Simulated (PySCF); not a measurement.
## Electronic structure of C4H10N2OSi2 in real space

```xyz
19

C     3.2559   -1.0922   -0.3464
C     1.8616   -0.5737   -0.3102
C     0.6944   -1.2210    0.1906
C    -0.2942   -0.2945   -0.0277
N    -1.6454   -0.2518    0.2070
Si   -2.5239    1.2251   -0.2689
Si   -2.3849   -1.6598    0.9817
O     0.2366    0.7915   -0.5995
N     1.5926    0.6193   -0.7792
H     3.6135   -1.3264    0.6677
H     3.9202   -0.3402   -0.7913
H     3.3157   -2.0153   -0.9426
H     0.6119   -2.2085    0.6354
H    -2.4150    1.4569   -1.7354
H    -2.0174    2.4093    0.4783
H    -3.9413    0.9576    0.1021
H    -1.7727   -1.8839    2.3247
H    -3.8383   -1.3746    1.1069
H    -2.1544   -2.8760    0.1474
```

Geometry: PBE0-D3(BJ)/def2-SVP.

Method: PySCF 2.14.0, CAM-B3LYP/def2-SVPD, SCF density, gas phase.

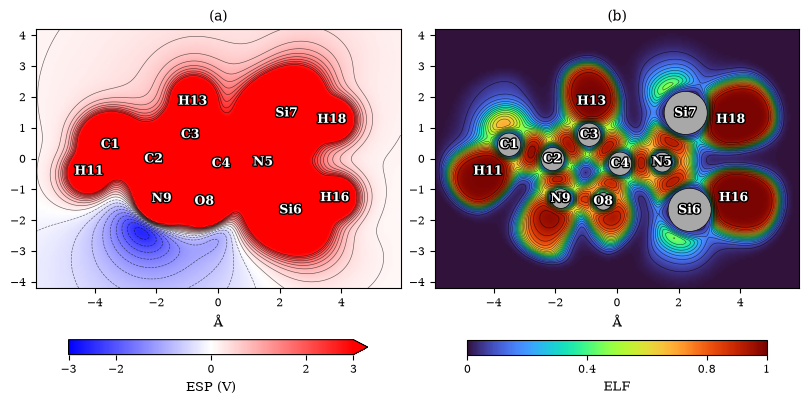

Figure 1. (a) molecular electrostatic potential; (b) electron localisation function on the plane of atoms C2, C3 and C4. Grey discs cover the atomic cores in the ELF map.

> Read the bonding off the picture.

- The plane passes through C, N, Si, O and H nuclei.
- C–N (1.31 Å): the ELF peaks at about 0.95 between the atoms: a covalent bond.
- C–O (1.34 Å): the ELF peaks at about 0.90 between the atoms; a shared but strongly polarised pair.
- C–C (1.37 Å): the ELF peaks at about 0.95 between the atoms (localised, covalent bonding).
- N–O (1.38 Å): the ELF peaks at about 0.85 between the atoms: a covalent bond.
- Si–N (1.77 Å): the ELF peaks at about 0.90 between the atoms, as expected for a shared but strongly polarised pair.
- The ELF also peaks beside N9 and O8, away from the bonds: lone-pair regions.
- In this plane, outside the dense part of the molecule, the potential is most negative (−2.6 V) near N9.

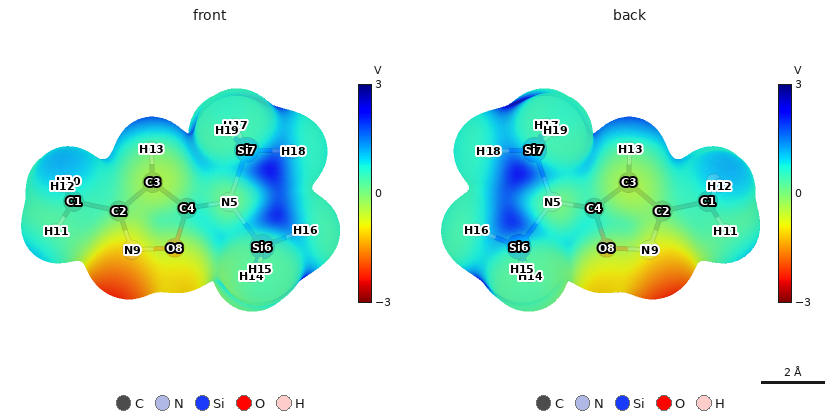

Figure 2. The molecular electrostatic potential painted on the density surface at 0.004 e/bohr³, seen from the front and from behind; the colour scale runs from red (negative) to blue (positive).

> Describe the electrostatic potential map.

The most negative region (about −2.2 V) lies over N9, the most positive (about +2.5 V) over Si6 and Si7. N9 is a likely acceptor of a hydrogen bond.

The TDDFT CAM-B3LYP/def2-SVPD run behind this (19 atoms in its input) needed 6 min (wall time) on one thread of Arm Neoverse N1, with a peak memory of 1.5 GiB. The host was shared with other jobs, which can slow a run.
